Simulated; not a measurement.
Geometry relaxation, with input and output: BH2SCl3

System: BH2SCl3.
Method: RKS PBE-D4/def2-SVP.

The input holds or restrains some coordinates. It belongs to a series of runs on one base structure; here: pulled along the bonds that form and break, towards end B. Figures and captions count atoms from 1; the log counts them from 0 in places.

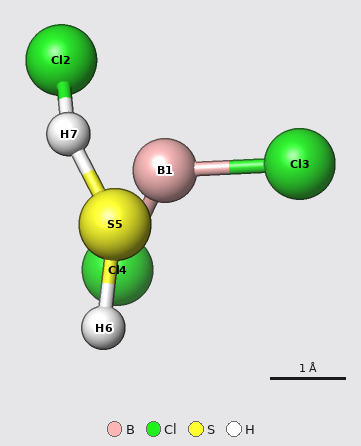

The input geometry (ball-and-stick view, seen at a tilt; atoms are numbered from 1 in the order of the input). Bond lengths as drawn: B–Cl 1.86 Å, Cl–H 1.34 Å and H–S 1.38 to 1.40 Å.

## Input file
```yaml
crystal:
  periodic: [false, false, false]
  atoms:
    - { symbol: B, position_ang: [0.0, 0.0, 0.0] }
    - { symbol: Cl, position_ang: [0.0, 0.0, 2.21] }
    - { symbol: Cl, position_ang: [1.6108, 0.0, -0.93] }
    - { symbol: Cl, position_ang: [-1.6108, 0.0, -0.93] }
    - { symbol: S, position_ang: [0.0915, -2.0763, 0.6906] }
    - { symbol: H, position_ang: [-0.666, -2.8867, -0.1635] }
    - { symbol: H, position_ang: [0.0567, -1.2859, 1.8263] }
basis:
  gaussian: { orbitals: def2-SVP }
hamiltonian:
  xc: pbe
  dispersion: d4
relax:
  f_tol: 0.15
  max_steps: 25
  restrain:
    - { distance: [0, 4], at: 1.89, k: 30.0 }
    - { distance: [6, 1], at: 1.37, k: 30.0 }
    - { distance: [0, 1], at: 3.06, k: 30.0 }
    - { distance: [6, 4], at: 2.6, k: 30.0 }
```

Machine: 2 threads of Intel Xeon @ 2.50GHz (Skylake/Cascade Lake), 12 GiB of memory available, shared host.

Command:
```bash
dft run input.yaml --threads 2 --pin off --max-ram 3072MiB --backend cpu --events-out ev --progress --plain --runs-dir out
```

## The program's output
```
The last accepted step is kept in [file] (removed where the run ends without a failure and the disk answers)
Engine: dft, x86_64-unknown-linux-gnu
Functional definition: PBE
  parameter kappa = 0.804
  parameter beta = 0.06672455060314922
  exchange = pbe_x(kappa = kappa, mu = beta*pi^2/3)
  correlation = pbe_c(beta = beta)
1060 factors; their error is unknown
mean field evaluation 1: about -49074.3369 eV, gradient 1.7e1 eV
mean field evaluation 2: about -49073.7648 eV, gradient 2.2e1 eV
mean field evaluation 4: about -49075.1176 eV, gradient 1.6e0 eV
mean field evaluation 8: about -49075.1280 eV, gradient 6.0e-2 eV
mean field evaluation 16: about -49075.0673 eV, gradient 3.1e-5 eV
mean field -49075.06734897 eV, -1803.4754607993 hartree, gradient 3.1e-5 eV, S^2 0.000000; 0 other end points of the search recorded, 0 dependent functions left out
the calculation of the forces begins
reference -49075.06737678 eV, -1803.4754618212 hartree; 37, 37 occupied and 59, 59 virtual orbitals, 1060 factors
relax step   1: F+E_penalty+E_count = -49075.34284482 eV  Δ(F+E_penalty+E_count) = +0.000e0 eV  max|allowed force component| = 6.094e0 eV/Å  E_restraint = 34.37465672 eV  max|allowed force component, restraints' pulls added| = 3.791e1 eV/Å  Δτ_max = 0.0000 Å  (26 SCF iters, accepted)
  distance B 0 - S 4 = 2.1901 Å
  distance H 6 - Cl 1 = 1.3431 Å
  distance B 0 - Cl 1 = 2.2100 Å
  distance H 6 - S 4 = 1.3841 Å
these checks for a lower state are left out or cut short: starts, cluster_reference, orbital_swaps, neighbouring_geometries, increment
1060 factors; their error is unknown
mean field -49076.48709616 eV, -1803.5276355461 hartree, gradient 2.0e-5 eV, S^2 0.000000; 0 other end points of the search recorded, 0 dependent functions left out
the calculation of the forces begins
reference -49076.48712514 eV, -1803.5276366110 hartree; 37, 37 occupied and 59, 59 virtual orbitals, 1060 factors
relax step   2: F+E_penalty+E_count = -49076.75410197 eV  Δ(F+E_penalty+E_count) = -1.411e0 eV  max|allowed force component| = 3.758e0 eV/Å  E_restraint = 16.11308979 eV  max|allowed force component, restraints' pulls added| = 2.372e1 eV/Å  Δτ_max = 0.1950 Å  (34 SCF iters, accepted)
  distance B 0 - S 4 = 2.1023 Å
  distance H 6 - Cl 1 = 1.3468 Å
  distance B 0 - Cl 1 = 2.5287 Å
  distance H 6 - S 4 = 1.7361 Å
these checks for a lower state are left out or cut short: starts, cluster_reference, orbital_swaps, neighbouring_geometries, increment
1060 factors; their error is unknown
mean field -49077.05357691 eV, -1803.5484533299 hartree, gradient 5.5e-5 eV, S^2 0.000000; 0 other end points of the search recorded, 0 dependent functions left out
the calculation of the forces begins
reference -49077.05360615 eV, -1803.5484544044 hartree; 37, 37 occupied and 59, 59 virtual orbitals, 1060 factors
relax step   3: F+E_penalty+E_count = -49077.31450726 eV  Δ(F+E_penalty+E_count) = -5.604e-1 eV  max|allowed force component| = 3.565e0 eV/Å  E_restraint = 5.15335643 eV  max|allowed force component, restraints' pulls added| = 1.282e1 eV/Å  Δτ_max = 0.1947 Å  (28 SCF iters, accepted)
  distance B 0 - S 4 = 2.0007 Å
  distance H 6 - Cl 1 = 1.3219 Å
  distance B 0 - Cl 1 = 2.7937 Å
  distance H 6 - S 4 = 2.0920 Å
these checks for a lower state are left out or cut short: starts, cluster_reference, orbital_swaps, neighbouring_geometries, increment
1060 factors; their error is unknown
mean field evaluation 32: about -49077.2742 eV, gradient 1.4e1 eV
mean field -49077.79658943 eV, -1803.5757585362 hartree, gradient 3.0e-5 eV, S^2 0.000000; 0 other end points of the search recorded, 0 dependent functions left out
the calculation of the forces begins
reference -49077.79661953 eV, -1803.5757596423 hartree; 37, 37 occupied and 59, 59 virtual orbitals, 1060 factors
relax step   4: F+E_penalty+E_count = -49078.04999012 eV  Δ(F+E_penalty+E_count) = -7.355e-1 eV  max|allowed force component| = 2.514e0 eV/Å  E_restraint = 0.45259359 eV  max|allowed force component, restraints' pulls added| = 3.938e0 eV/Å  Δτ_max = 0.1947 Å  (29 SCF iters, accepted)
  distance B 0 - S 4 = 1.8964 Å
  distance H 6 - Cl 1 = 1.3217 Å
  distance B 0 - Cl 1 = 3.0150 Å
  distance H 6 - S 4 = 2.4394 Å
these checks for a lower state are left out or cut short: starts, cluster_reference, orbital_swaps, neighbouring_geometries, increment
1060 factors; their error is unknown
mean field -49078.33742442 eV, -1803.5956338555 hartree, gradient 3.1e-5 eV, S^2 0.000000; 0 other end points of the search recorded, 0 dependent functions left out
the calculation of the forces begins
reference -49078.33745409 eV, -1803.5956349459 hartree; 37, 37 occupied and 59, 59 virtual orbitals, 1060 factors
relax step   5: F+E_penalty+E_count = -49078.59061826 eV  Δ(F+E_penalty+E_count) = -5.406e-1 eV  max|allowed force component| = 1.235e0 eV/Å  E_restraint = 0.02807702 eV  max|allowed force component, restraints' pulls added| = 8.251e-1 eV/Å  Δτ_max = 0.1944 Å  (30 SCF iters, accepted)
  distance B 0 - S 4 = 1.8649 Å
  distance H 6 - Cl 1 = 1.3529 Å
  distance B 0 - Cl 1 = 3.0904 Å
  distance H 6 - S 4 = 2.5946 Å
these checks for a lower state are left out or cut short: starts, cluster_reference, orbital_swaps, neighbouring_geometries, increment
1060 factors; their error is unknown
mean field -49078.44479971 eV, -1803.5995798245 hartree, gradient 3.2e-5 eV, S^2 0.000000; 0 other end points of the search recorded, 0 dependent functions left out
the calculation of the forces begins
reference -49078.44482892 eV, -1803.5995808980 hartree; 37, 37 occupied and 59, 59 virtual orbitals, 1060 factors
relax step   6: F+E_penalty+E_count = -49078.69988935 eV  Δ(F+E_penalty+E_count) = -1.093e-1 eV  max|allowed force component| = 1.082e0 eV/Å  E_restraint = 0.02005958 eV  max|allowed force component, restraints' pulls added| = 5.816e-1 eV/Å  Δτ_max = 0.1999 Å  (30 SCF iters, accepted)
  distance B 0 - S 4 = 1.8658 Å
  distance H 6 - Cl 1 = 1.3491 Å
  distance B 0 - Cl 1 = 3.0772 Å
  distance H 6 - S 4 = 2.5955 Å
these checks for a lower state are left out or cut short: starts, cluster_reference, orbital_swaps, neighbouring_geometries, increment
1060 factors; their error is unknown
mean field -49078.44250919 eV, -1803.5994956498 hartree, gradient 3.6e-5 eV, S^2 0.000000; 0 other end points of the search recorded, 0 dependent functions left out
the calculation of the forces begins
reference -49078.44253788 eV, -1803.5994967040 hartree; 37, 37 occupied and 59, 59 virtual orbitals, 1060 factors
relax step   7: F+E_penalty+E_count = -49078.70339141 eV  Δ(F+E_penalty+E_count) = -3.502e-3 eV  max|allowed force component| = 1.160e0 eV/Å  E_restraint = 0.01450688 eV  max|allowed force component, restraints' pulls added| = 7.743e-1 eV/Å  Δτ_max = 0.1935 Å  (29 SCF iters, accepted)
  distance B 0 - S 4 = 1.8677 Å
  distance H 6 - Cl 1 = 1.3533 Å
  distance B 0 - Cl 1 = 3.0728 Å
  distance H 6 - S 4 = 2.5946 Å
these checks for a lower state are left out or cut short: starts, cluster_reference, orbital_swaps, neighbouring_geometries, increment
1060 factors; their error is unknown
mean field -49078.49985622 eV, -1803.6016031142 hartree, gradient 1.5e-5 eV, S^2 0.000000; 0 other end points of the search recorded, 0 dependent functions left out
the calculation of the forces begins
reference -49078.49988474 eV, -1803.6016041623 hartree; 37, 37 occupied and 59, 59 virtual orbitals, 1060 factors
relax step   8: F+E_penalty+E_count = -49078.75795927 eV  Δ(F+E_penalty+E_count) = -5.457e-2 eV  max|allowed force component| = 8.080e-1 eV/Å  E_restraint = 0.02553701 eV  max|allowed force component, restraints' pulls added| = 8.026e-2 eV/Å  Δτ_max = 0.1046 Å  (28 SCF iters, accepted)
  distance B 0 - S 4 = 1.8663 Å
  distance H 6 - Cl 1 = 1.3379 Å
  distance B 0 - Cl 1 = 3.0697 Å
  distance H 6 - S 4 = 2.5960 Å
1060 factors; their error is unknown
mean field evaluation 64: about -49078.4999 eV, gradient 1.5e-5 eV
```

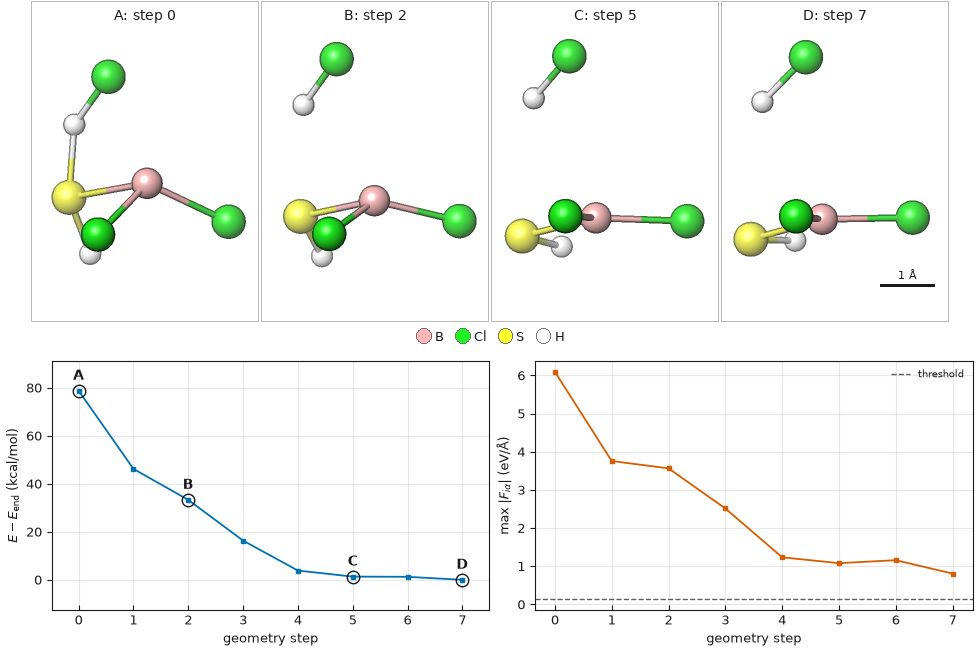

Frames of the restrained relaxation (ball-and-stick view, seen at a tilt) above the curves, on which the letters mark them (the first geometry is step 0 here and step 1 in the log).

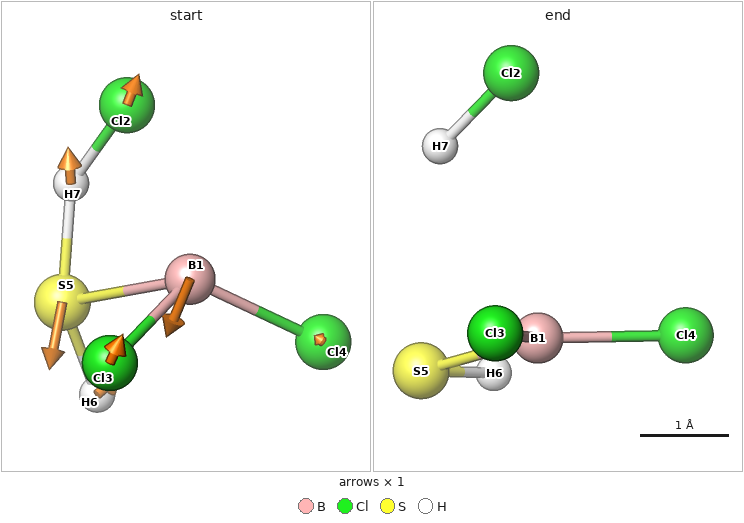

Before (left) and after (right) the restrained relaxation, at one scale (ball-and-stick view, seen at a tilt). The orange arrows give the displacements, at true length. The atom that moves furthest after the best rigid fit is S5 (0.81 Å). By element the largest moves are S 0.81 Å, B 0.78 Å, H 0.45 Å, Cl 0.39 Å. Among the contacts that change: S5–H7 1.384 → 2.596 Å, B1–S5 2.190 → 1.866 Å, B1–Cl3 1.860 → 1.750 Å, B1–Cl4 1.860 → 1.755 Å. Bonds break: S5–H7 (1.38 → 2.60 Å). Among the angles that change: Cl4–B1–S5 101.2° → 121.4°, Cl3–B1–S5 97.0° → 116.5°, B1–S5–H6 109.5° → 95.4°. Over 7 geometry steps the energy falls by 78.8 kcal/mol. Largest force component: 6.1 eV/Å at the start, 0.81 eV/Å at the end. (Atoms are counted from 1 in the order of the input.)

```
mean field -49078.49985622 eV, -1803.6016031142 hartree, gradient 1.5e-5 eV, S^2 0.000000; 1 other end points of the search recorded, 0 dependent functions left out
the calculation of the forces begins
reference -49078.49988474 eV, -1803.6016041623 hartree; 37, 37 occupied and 59, 59 virtual orbitals, 1060 factors
Total energy: -49078.75798779 eV, -1803.6110892743 hartree
Atom 0 at     0.087647    -0.618225    -0.439486 Å, force     0.083626    -0.807990    -0.183994 eV/Å
Atom 1 at    -0.124857     0.219929     2.505881 Å, force     0.159069    -0.789024     0.003391 eV/Å
Atom 2 at     1.537835     0.329847    -0.688117 Å, force     0.060099     0.048035     0.027235 eV/Å
Atom 3 at    -1.499521     0.021961    -0.828357 Å, force    -0.021139     0.005564     0.027180 eV/Å
Atom 4 at     0.333318    -2.419114    -0.015663 Å, force    -0.127048     0.774042    -0.023800 eV/Å
Atom 5 at    -0.993342    -2.732715    -0.012817 Å, force     0.005358    -0.003176     0.006095 eV/Å
Atom 6 at     0.141119    -1.050584     2.181959 Å, force    -0.159965     0.772548     0.143894 eV/Å
Dipole moment:    -0.135505    -0.325777    -0.027706 e Å
```

## Trajectory as extended XYZ (Å, eV, eV/Å), 8 frames, from step=1 to step=8
```
7
Properties=species:S:1:pos:R:3:forces:R:3 step=1 energy=-49075.34284
B     0.0000    0.0000    0.0000    0.0780  -4.0364  -0.9391
Cl    0.0000    0.0000    2.2100    0.2325   6.0937   1.2846
Cl    1.6108    0.0000   -0.9300   -1.2835   1.3343   0.9149
Cl   -1.6108    0.0000   -0.9300    1.2740   1.1006   1.0112
S     0.0915   -2.0763    0.6906    0.7469  -3.2235  -5.1444
H    -0.6660   -2.8867   -0.1635    0.0563   0.4193   0.7257
H     0.0567   -1.2859    1.8263   -1.1042  -1.6878   2.1470
7
Properties=species:S:1:pos:R:3:forces:R:3 step=2 energy=-49076.75410
B     0.0029   -0.1141   -0.1300   -0.1487  -3.7578  -0.9818
Cl    0.0031    0.0698    2.3920    0.1511   2.0930   0.1975
Cl    1.6161    0.0160   -0.9350   -0.9145   1.3592   0.5502
Cl   -1.6152    0.0128   -0.9328    0.9700   1.0880   0.5749
S     0.1162   -2.1151    0.5046    1.6296   0.6724   0.3311
H    -0.6837   -2.9044   -0.1822   -1.2217  -0.3325  -0.6638
H     0.0427   -1.2139    1.9867   -0.4658  -1.1224  -0.0081
7
Properties=species:S:1:pos:R:3:forces:R:3 step=3 energy=-49077.31451
B     0.0031   -0.2320   -0.2516   -0.2750  -3.5651  -0.8861
Cl    0.0034    0.1235    2.5194    0.0518   0.7586   0.1161
Cl    1.6111    0.0357   -0.9331   -0.3413   1.4641   0.2571
Cl   -1.6096    0.0284   -0.9310    0.4670   1.0559   0.2156
S     0.1597   -2.1395    0.3313    2.4565   1.5151   1.5620
H    -0.7128   -2.9138   -0.2019   -2.2298  -0.8135  -1.0638
H     0.0274   -1.1512    2.1704   -0.1292  -0.4152  -0.2009
7
Properties=species:S:1:pos:R:3:forces:R:3 step=4 energy=-49078.04999
B     0.0026   -0.3776   -0.3637   -0.0360  -2.5141  -0.8136
Cl    0.0031    0.1862    2.5982   -0.0108  -0.1201   0.0574
Cl    1.6070    0.0900   -0.9267   -0.2751   1.2585   0.2056
Cl   -1.6036    0.0619   -0.9270    0.3696   0.6725   0.1694
S     0.2471   -2.1783    0.1786    1.2768   0.4698   0.7155
H    -0.7772   -2.9173   -0.2160   -1.3237  -0.0475  -0.2266
H     0.0032   -1.1139    2.3599   -0.0008   0.2809  -0.1077
7
Properties=species:S:1:pos:R:3:forces:R:3 step=5 energy=-49078.59062
B     0.0234   -0.5422   -0.4650    0.4942  -0.7542  -0.2678
Cl    0.0040    0.2252    2.5286   -0.0699  -1.1083   0.1008
Cl    1.5828    0.2340   -0.8608   -0.7016   0.2331   0.1767
Cl   -1.5712    0.1119   -0.8692    0.5820  -0.1420   0.1380
S     0.3442   -2.2845    0.1176   -0.4743   0.2211  -0.3125
H    -0.8699   -2.8716   -0.1542    0.1011   0.3150   0.1901
H    -0.0312   -1.1217    2.4065    0.0685   1.2353  -0.0254
7
Properties=species:S:1:pos:R:3:forces:R:3 step=6 energy=-49078.69989
B     0.0315   -0.5756   -0.4380    0.2671  -0.8005  -0.3283
Cl    0.0345    0.2464    2.5274   -0.0709  -1.0592  -0.0171
Cl    1.5411    0.3104   -0.6808   -0.3410   0.0994   0.0464
Cl   -1.5492    0.0438   -0.9261    0.3499  -0.0680   0.2047
S     0.3316   -2.3571    0.0285   -0.4133   0.5185  -0.0667
H    -0.9508   -2.8393   -0.0759    0.1642   0.2282   0.0408
H     0.0435   -1.0775    2.2682    0.0440   1.0817   0.1202
7
Properties=species:S:1:pos:R:3:forces:R:3 step=7 energy=-49078.70339
B     0.0907   -0.6273   -0.4919   -0.2269  -0.5984   0.3366
Cl   -0.0841    0.2634    2.4438    0.1037  -1.1502   0.0813
Cl    1.5562    0.3244   -0.6311   -0.0768  -0.0121  -0.2157
Cl   -1.5230    0.0639   -0.7355    0.4154  -0.2115  -0.1495
S     0.3481   -2.4187   -0.0304   -0.3274   0.6442  -0.1854
H    -0.9704   -2.8041   -0.0073    0.2074   0.1682  -0.0492
H     0.0647   -1.0505    2.1558   -0.0955   1.1598   0.1818
7
Properties=species:S:1:pos:R:3:forces:R:3 step=8 energy=-49078.75796
B     0.0876   -0.6182   -0.4395    0.0836  -0.8080  -0.1840
Cl   -0.1249    0.2199    2.5059    0.1591  -0.7890   0.0034
Cl    1.5378    0.3298   -0.6881    0.0601   0.0480   0.0272
Cl   -1.4995    0.0220   -0.8284   -0.0211   0.0056   0.0272
S     0.3333   -2.4191   -0.0157   -0.1270   0.7740  -0.0238
H    -0.9933   -2.7327   -0.0128    0.0054  -0.0032   0.0061
H     0.1411   -1.0506    2.1820   -0.1600   0.7725   0.1439
```

## Summary

| quantity | value |
| --- | --- |
| outcome | converged under the restraints of the input |
| total energy | −49078.7580 eV |
| mean-field energy | −49078.4999 eV |
| largest force (length of the vector) at the end, held atoms and coordinates included | 0.833 eV/Å |
| wall time | 15 s (CPU time 29 s) |
| peak memory | 0.15 GiB |
